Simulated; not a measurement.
Run report: La3In, single-point calculation

- system: La3In (4 atoms in the cell)
- method: DFT, r2SCAN, plane waves, PAW

The structure was built on a prototype by a generator; it need not be a known phase.

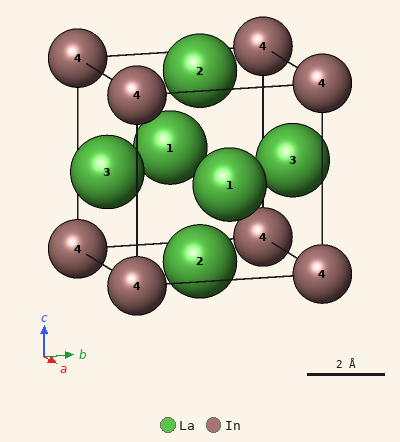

Fig. 1: The structure as given in the input (spheres-only view of the cell of the calculation, seen slightly off an axis; atoms are numbered from 1 in the order of the input). An atom can appear more than once, as a periodic image.

Input:
```yaml
crystal:
  lattice:
    - [5.0735160223, 0.0, 0.0]
    - [0.0, 5.0735160223, 0.0]
    - [0.0, 0.0, 5.0735160223]
  atoms:
    - { symbol: La, position: [0.0, 0.5, 0.5] }
    - { symbol: La, position: [0.5, 0.5, 0.0] }
    - { symbol: La, position: [0.5, 0.0, 0.5] }
    - { symbol: In, position: [0.0, 0.0, 0.0] }
basis:
  ecutwfc: 500
  ecutrho_ratio: 4
kpoints:
  mp_grid: { grid: [8, 8, 8] }
hamiltonian:
  xc: r2scan
scf:
  occupations: { method: fermi_dirac, width: 0.3 }
  n_extra_bands: 0
  max_iter: 50
output:
  forces: true
  stress: true
```

Run on 4 threads of Arm Neoverse V2, 24 GiB of memory available, shared host.

Launch command:
```bash
dft run input.yaml --threads 4 --pin off --max-ram 7168MiB --backend cpu --events-out ev --progress --plain --runs-dir out
```

What the program printed:
```
Error: inconsistent input (scf.n_extra_bands, scf.occupations.method): n_bands = 23 leaves no empty band above the 23 bands per channel that the deck's 46 electrons occupy, and the occupations search for the Fermi level (a smearing at a finite width, or tetrahedra): a level found among occupied bands alone can fill a metal as an insulator; raise scf.n_extra_bands until at least 24 bands are solved (omitted, it auto-derives to 31) (see scf.n_extra_bands in the input reference)
```

Outcome:

| quantity | value |
| --- | --- |
| outcome | refused by the program |
| space group (tolerance 0.01 Å) | Pm-3m (221) |

Diagnosis:

The input was spoiled on purpose: too few bands (`scf.n_extra_bands` and `scf.occupations`). Smearing needs empty bands above the Fermi level. The program refused the input: “inconsistent input (scf.n_extra_bands, scf.occupations.method): n_bands = 23 leaves no empty band above the 23 bands per channel that the deck's 46 electrons occupy, and the occupations search for the Fermi level (a smearing at a finite width, or tetrahedra): a level found among occupied bands alone can fill a metal as an insulator …”

The run behind this (4 atoms in its input) lasted 0.14 s of wall time on 4 threads of Arm Neoverse V2. The machine was shared, so the time is rough. The program was a development build.
